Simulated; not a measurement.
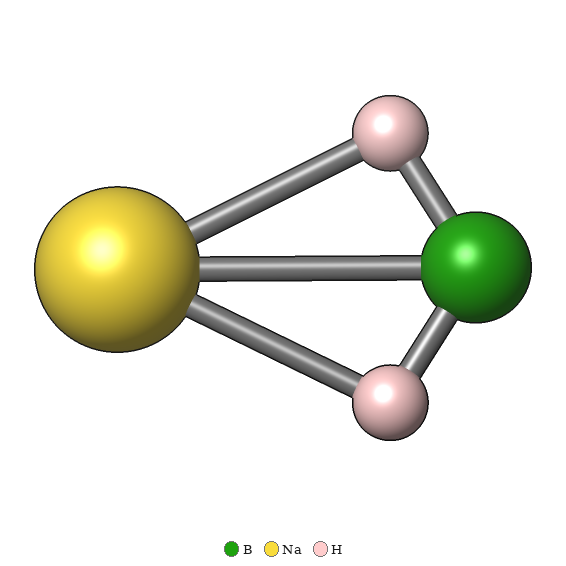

Computed geometry: PBE-D4/def2-SVP optimisation. No frequency run is at hand to confirm it as a minimum. Properties computed with RKS PBE-D4/def2-SVP.

Predict the main results.

The species is BH2Na.
- dipole moment: 5.62 D

Cost: the run behind this (4 atoms in its input) needed 7.5 s (wall time) on 2 threads of Arm Neoverse V2. The host was shared, and the program was a development build.
